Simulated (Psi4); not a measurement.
# HF/STO-3G run of C3H3NO (isoxazole)

What is the energy change on altering one bond length of C3H3NO (isoxazole) at HF/STO-3G? 

The results are computed with Psi4 1.11.

2 further runs of the same task are left out: 2 set aside as unsound or not needed.

## (1) Starting point

C3H3NO: 8 atoms, total charge 0, spin state singlet. SMILES: `c1cnoc1`. Geometry: relaxed at PBE0-D4/def2-TZVP.

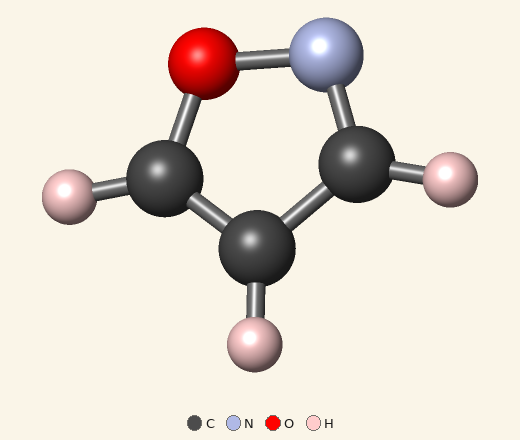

Viewed from a chosen angle; carbon dark grey, nitrogen light blue, oxygen red, hydrogen pink.

## (2) Energy and forces at HF/STO-3G

calc.inp reads:

```
memory 2200 mb

molecule m {
  0 1
  C     -0.448560     0.323920     0.550530
  C      0.930390     0.004240     0.565420
  N      1.319760    -0.531700    -0.555820
  O      0.201800    -0.582400    -1.350410
  C     -0.833500    -0.073710    -0.683040
  H     -1.046700     0.771910     1.325180
  H      1.652480     0.146850     1.356160
  H     -1.775670    -0.059120    -1.208020
  symmetry c1
  no_reorient
  no_com
}

set {
  basis STO-3G
  puream true
  e_convergence 1e-09
  d_convergence 1e-08
  scf_type pk
}

e_tot, wfn = gradient("scf", return_wfn=True)
oeprop(wfn, "MAYER_INDICES", "QUADRUPOLE", "LOWDIN_CHARGES", title="SCF")
print_variables()
```

Launch:

```bash
$ psi4 calc.inp calc.out -n 1
```

calc.out:

```text
[...]
  Running in c1 symmetry.
[...]
  Nuclear repulsion =  163.234937886491196
[...]
  Multiplicity = 1
[...]
  Nalpha       = 18
  Nbeta        = 18
[...]
    Number of basis functions: 28
[...]
   @RHF iter   1:  -241.43623168323205   -2.84465e+00   9.67981e-03 ADIIS/DIIS
[...]
   @RHF iter  13:  -241.48923614799517   -1.25056e-12   6.88913e-09 DIIS
[...]
    Orbital Energies [Eh]
    ---------------------
    Doubly Occupied:
       1A    -20.412760     2A    -15.394717     3A    -11.116169
       4A    -11.082789     5A    -11.043604     6A     -1.460905
       7A     -1.114278     8A     -1.021738     9A     -0.774792
      10A     -0.760457    11A     -0.691695    12A     -0.598076
      13A     -0.561729    14A     -0.534880    15A     -0.481609
      16A     -0.398710    17A     -0.364185    18A     -0.312828
[...]
  @RHF Final Energy:  -241.48923614799517
   => Energetics <=
    Nuclear Repulsion Energy =            163.2349378864911955
    One-Electron Energy =                -653.1965091545043833
    Two-Electron Energy =                 248.4723351200180161
    Total Energy =                       -241.4892361479951717
[...]
  -Total Gradient:
     Atom            X                  Y                   Z
    ------   -----------------  -----------------  -----------------
       1        0.020220464640    -0.000864939690     0.009862225030
       2       -0.010601473186    -0.008913257385    -0.028835055234
       3       -0.019369282570     0.011906512419     0.018518665795
       4       -0.019925605937     0.017415148301     0.032092101525
       5        0.024389298082    -0.017265980817    -0.029037733634
       6       -0.001421830569     0.000342329880     0.000015403760
       7        0.000971999528    -0.001368540954    -0.002870158925
       8        0.005736430013    -0.001251271752     0.000254551683
[...]
 Multipole Moments:
 ------------------------------------------------------------------------------------
     Multipole            Electronic (a.u.)      Nuclear  (a.u.)        Total (a.u.)
 ------------------------------------------------------------------------------------
 L = 1.  Multiply by 2.5417464519 to convert [e a0] to [Debye]
 Dipole X            :        -15.0775317           14.3105369           -0.7669948
 Dipole Y            :         11.7181230          -11.3284546            0.3896684
 Dipole Z            :         20.6017471          -20.0750142            0.5267330
 Magnitude           :                                                    1.0087468
 L = 2.  Multiply by 1.3450342976 to convert [e a0^2] to [Debye ang]
 Quadrupole XX       :       -127.3688040          107.3703112          -19.9984928
 Quadrupole XY       :         25.2611742          -24.2548427            1.0063315
[...]
```

Wall time 3.3 s (1 thread of AMD EPYC 7R43 (Zen 3), shared host); peak memory 0.17 GiB.

## (3) The distorted shape at the same level

c3h3no.py reads:

```python
import psi4

psi4.set_memory(2200000000)
psi4.set_num_threads(1)
psi4.core.set_output_file('c3h3no.out', False)

molecule = psi4.geometry("""
0 1
C
C 1 1.415599
N 2 1.302313 1 112.0318
O 3 1.372508 2 105.67061 1 -0.0
C 4 1.332664 3 109.19404 2 -0.00106
H 1 1.076359 5 128.37659 4 179.9989
H 2 1.9445 3 118.99135 4 179.99824
H 5 1.078657 4 116.10387 3 179.99825
symmetry c1
no_reorient
no_com
""")

psi4.set_options({
    'puream': True,
    'e_convergence': 1e-09,
    'd_convergence': 1e-08,
    'scf_type': 'pk',
})

E, wfn = psi4.gradient("scf/STO-3G", molecule=molecule, return_wfn=True)
psi4.oeprop(wfn, "MULLIKEN_CHARGES", "DIPOLE", "QUADRUPOLE", title="SCF")
print('gradient / Eh bohr^-1')
print(E.np.round(6))
print(f'energy = {wfn.energy():.10f} Eh')
```

Launch:

```bash
$ python c3h3no.py
```

c3h3no.out, cut to the lines that bear on the results:

```text
[...]
  Running in c1 symmetry.
[...]
  Nuclear repulsion =  160.535865169722399
[...]
  Multiplicity = 1
[...]
  Nalpha       = 18
  Nbeta        = 18
[...]
    Number of basis functions: 28
[...]
   @RHF iter   1:  -241.20224443310860   -2.88834e+00   1.05930e-02 ADIIS/DIIS
[...]
   @RHF iter  14:  -241.26885306467994    0.00000e+00   4.52284e-09 DIIS
[...]
  @RHF Final Energy:  -241.26885306467994
   => Energetics <=
    Nuclear Repulsion Energy =            160.5358651697223991
    One-Electron Energy =                -647.9548390847220389
    Two-Electron Energy =                 246.1501208503196949
    Total Energy =                       -241.2688530646799450
[...]
  -Total Gradient:
     Atom            X                  Y                   Z
    ------   -----------------  -----------------  -----------------
       1        0.000003529754     0.001406985412     0.026800592595
       2        0.000004242218    -0.130015072554    -0.101426553359
       3        0.000000054470     0.004151775660    -0.034656357683
       4        0.000002123804     0.040417772466    -0.018067077508
       5       -0.000007596187    -0.032523345469     0.027712441183
       6        0.000000414205     0.000551329721    -0.000734655573
       7       -0.000004856991     0.115968336177     0.094111694925
       8        0.000002088727     0.000042218588     0.006259915420
[...]
 Multipole Moments:
 ------------------------------------------------------------------------------------
     Multipole            Electronic (a.u.)      Nuclear  (a.u.)        Total (a.u.)
 ------------------------------------------------------------------------------------
 L = 1.  Multiply by 2.5417464519 to convert [e a0] to [Debye]
 Dipole X            :          0.0000166           -0.0000260           -0.0000094
 Dipole Y            :         -2.4240741            3.0919325            0.6678584
 Dipole Z            :          0.7221975           -1.5073890           -0.7851915
 Magnitude           :                                                    1.0308057
 L = 2.  Multiply by 1.3450342976 to convert [e a0^2] to [Debye ang]
 Quadrupole XX       :        -19.9176743            0.0000000          -19.9176743
 Quadrupole XY       :          0.0001728           -0.0002133           -0.0000405
[...]
  Mulliken Charges: (a.u.)
   Center  Symbol    Alpha    Beta     Spin     Total
[...]
```

On the terminal:

```text
gradient / Eh bohr^-1
[[ 4.00000e-06  1.40700e-03  2.68010e-02]
 [ 4.00000e-06 -1.30015e-01 -1.01427e-01]
 [ 0.00000e+00  4.15200e-03 -3.46560e-02]
 [ 2.00000e-06  4.04180e-02 -1.80670e-02]
 [-8.00000e-06 -3.25230e-02  2.77120e-02]
 [ 0.00000e+00  5.51000e-04 -7.35000e-04]
 [-5.00000e-06  1.15968e-01  9.41120e-02]
 [ 2.00000e-06  4.20000e-05  6.26000e-03]]
energy = -241.2688530647 Eh
```

Wall time 3.3 s (1 thread of AMD EPYC 7R43 (Zen 3), shared host); peak memory 0.17 GiB.

## (4) Summary of results

At HF/STO-3G:

| quantity | value |
| --- | --- |
| first shape: total energy | -241.48924 Eh |
| first shape: dipole moment | 2.56 D |
| first shape: HOMO energy | -8.51 eV |
| first shape: LUMO energy | 6.87 eV |
| first shape: HOMO–LUMO gap | 15.38 eV |
| first shape: largest force on an atom | 2.143 eV/Å |
| distorted shape: total energy | -241.26885 Eh |
| distorted shape: dipole moment | 2.62 D |
| distorted shape: HOMO energy | -8.51 eV |
| distorted shape: LUMO energy | 4.46 eV |
| distorted shape: HOMO–LUMO gap | 12.97 eV |
| distorted shape: largest force on an atom | 8.479 eV/Å |
| energy change with the C2–H7 bond stretched from 1.080 to 1.944 Å | 5.997 eV |

What this shows: With the C2–H7 bond stretched from 1.080 to 1.944 Å the energy rises by 6.00 eV (579 kJ/mol). The first shape isn't relaxed at this level, so the change isn't measured from a minimum. A restricted reference can't describe the breaking bond well at this length. The minimal basis adds a large error of its own. The largest force (first shape) is 2.14 eV/Å: the shape isn't a stationary point for this species at this level. Mulliken charges (distorted shape) run from -0.14 on N3 to +0.10 on H8; they depend strongly on the basis.
